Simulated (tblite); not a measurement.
```xyz
32
charge 0, multiplicity 1
Sb    2.0597    1.1845   -0.8266
Sb   -0.0032    2.3753    0.8181
Sb   -2.0496    1.1840   -0.8240
Sb   -2.0555   -1.1819    0.8188
Sb   -0.0010   -2.3739   -0.8216
Sb    2.0515   -1.1868    0.8224
Sb   -4.1095   -2.3710   -0.8283
Sb   -4.1062   -4.7427    0.8265
Sb   -2.0521   -5.9338   -0.8254
Sb   -0.0028   -4.7462    0.8266
Sb    4.1075    4.7442   -0.8271
Sb    2.0523    5.9297    0.8250
Sb   -0.0034    4.7461   -0.8200
Sb    4.1118    2.3721    0.8223
Sb    4.1074   -2.3676   -0.8248
Sb    2.0529   -5.9311   -0.8187
Sb    4.1100   -4.7435    0.8259
Sb   -2.0559    5.9283    0.8240
Sb   -4.1102    4.7472   -0.8225
Sb   -4.1068    2.3736    0.8277
H    -5.3348   -1.6628    0.1585
H    -5.3334   -5.4499   -0.1572
H    -2.0514   -7.3392    0.1636
H     5.3283    5.4471    0.1555
H     2.0553    7.3464   -0.1561
H     5.3264    1.6657   -0.1545
H     5.3332   -1.6643    0.1563
H     2.0542   -7.3432    0.1582
H     5.3331   -5.4510   -0.1590
H    -2.0537    7.3442   -0.1536
H    -5.3289    5.4520    0.1559
H    -5.3344    1.6679   -0.1568
```

Geometry: a distorted geometry made from a computed force field structure, not a minimum.

What structure does this define?

Formula Sb20H12. SMILES: `[SbH]1[SbH][Sb]2[SbH][SbH][SbH][Sb]3[Sb]4[SbH][SbH][SbH][Sb]5[SbH][SbH][SbH][Sb]([Sb]([SbH]1)[Sb]23)[Sb]54`.

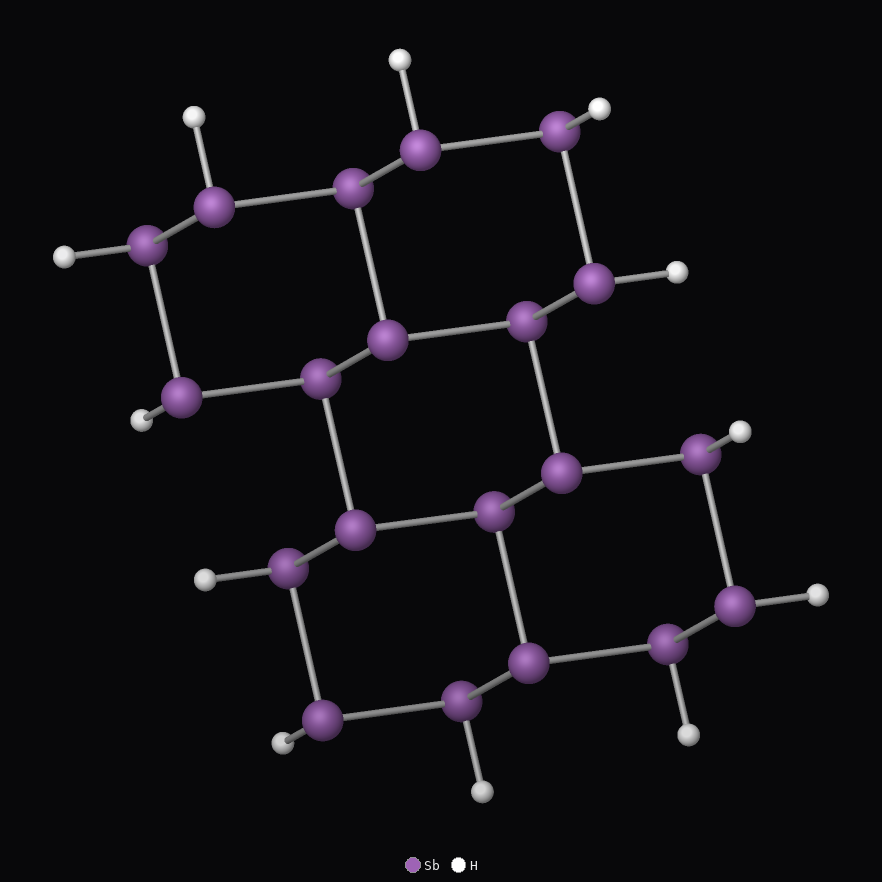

Run time: the GFN1-xTB geometry optimisation behind this (32 atoms in its input) took 4 s of wall time on 2 threads of Arm Neoverse V1, with a peak memory of 0.17 GiB. The host was shared, so the time is rough.
